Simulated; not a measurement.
**C4H6BF (SMILES BC=C(F)C=C): density, localisation and related maps**

```xyz
12

B    -2.5437    0.0657   -0.1129
C    -1.1053    0.4933   -0.4038
C    -0.0151   -0.1274    0.0941
F    -0.1439   -1.1810    0.8949
C     1.3750    0.2410   -0.1544
C     2.4107   -0.4132    0.3754
H    -3.4651    0.6819   -0.5893
H    -2.7740   -0.8849    0.5898
H    -0.8798    1.3482   -1.0472
H     1.5242    1.1003   -0.8119
H     3.4376   -0.1079    0.1667
H     2.2564   -1.2711    1.0328
```

Computed with RKS CAM-B3LYP-D4/def2-SVP.

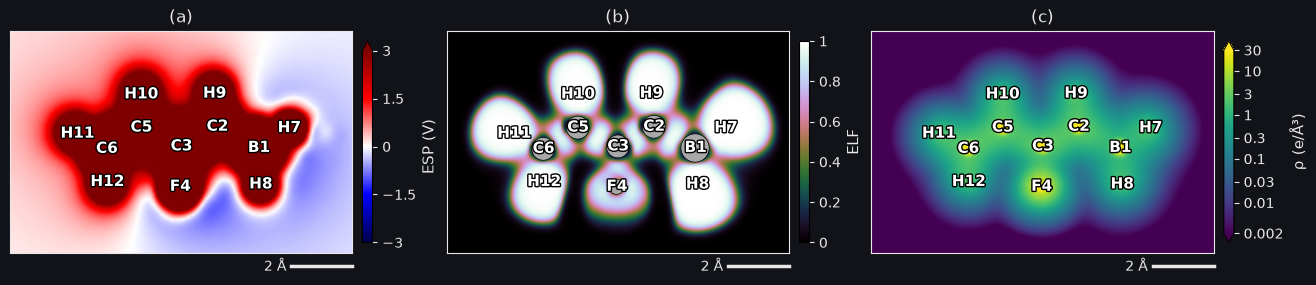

Figure 1. (a) electrostatic potential; (b) electron localisation function; (c) total electron density on the molecular plane. Grey discs cover the atomic cores in the ELF map.

Question: Read the bonding off the picture.

Answer:
- The section cuts through B, C, F and H sites.
- C–F (1.33 Å): ρ is about 2.4 e/Å³ halfway; the ELF peaks at about 0.85 between the atoms (a polar covalent bond).
- C–C (1.33 Å): the density is about 2.3 e/Å³ at the midpoint; the ELF peaks at about 0.95 between the atoms (a multiple bond).
- C–B (1.53 Å): ρ is about 1.5 e/Å³ halfway; the ELF peaks at about 0.95 between the atoms; localised, covalent bonding.
- C–H (1.09 Å): ρ at the midpoint is about 2 e/Å³; the ELF climbs to about 1 towards the hydrogen, as it does in any bond to H; a covalent bond by its length.
- C–C (1.46 Å): ρ is about 1.9 e/Å³ halfway; the ELF peaks at about 0.95 between the atoms; a shared electron pair.
- The ELF also peaks beside F4, away from the bonds: lone-pair regions.
- In this plane, outside the dense part of the molecule, the potential is most negative (−0.9 V) near F4.

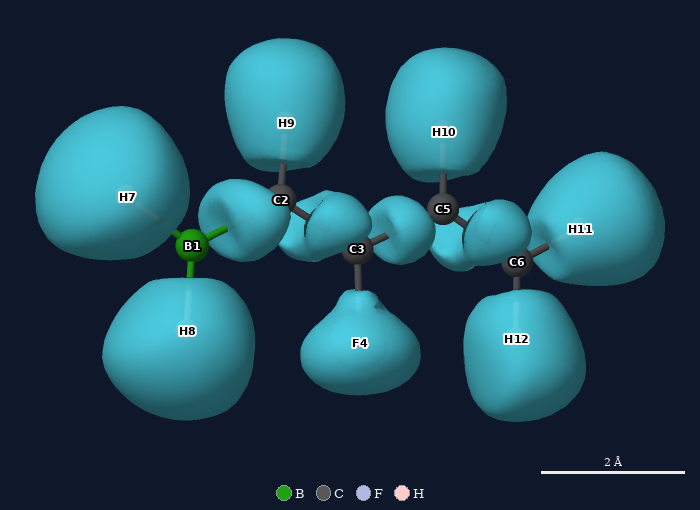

Figure 2. Isosurface of the electron localisation function at 0.75 (cyan), seen at a tilt. Core shells and regions of very low density are left out.

Question: Where are the electrons localised?

Answer: The ELF exceeds this value in one region between bonded B–C atoms (shared pairs), three regions between bonded C–C atoms (shared pairs), six regions around hydrogen nuclei and one region on F in which the atom's valence shell and bonds are merged.

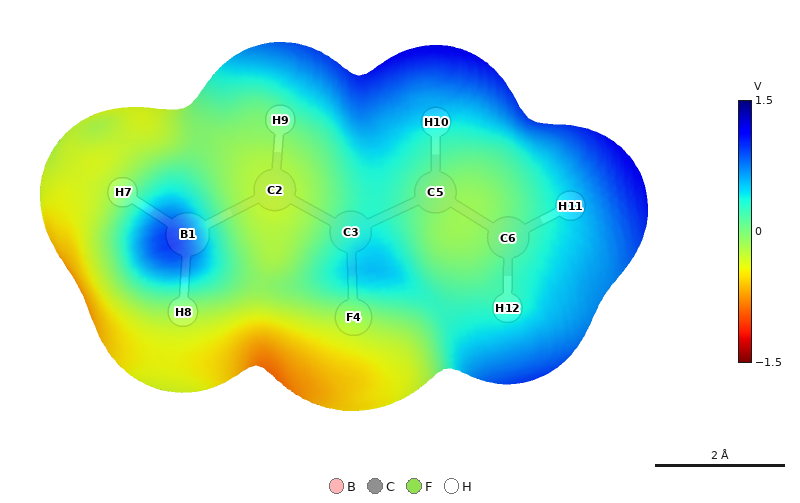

Figure 3. The molecular electrostatic potential painted on the density surface at 0.002 e/bohr³, seen across its widest extent; the colour scale runs from red (negative) to blue (positive).

Question: Which sites attract a positive test charge, and which a negative one?

Answer: A positive charge is drawn to the negative regions and a negative charge to the positive ones. The most negative region (about −0.9 V) lies over F4 and H8, the most positive (about +1.2 V) over H10 and H11.

Time and hardware: the CAM-B3LYP-D4/def2-SVP relaxation behind this (12 atoms in its input) needed 31 s of wall time on 2 threads of Arm Neoverse V1, with a peak memory of 0.31 GiB. The command was `dft run input.yaml --threads 2 --pin off --max-ram 3072MiB --backend cpu --events-out ev --progress --plain --runs-dir out`. The host was shared with other jobs. The program was a development build.
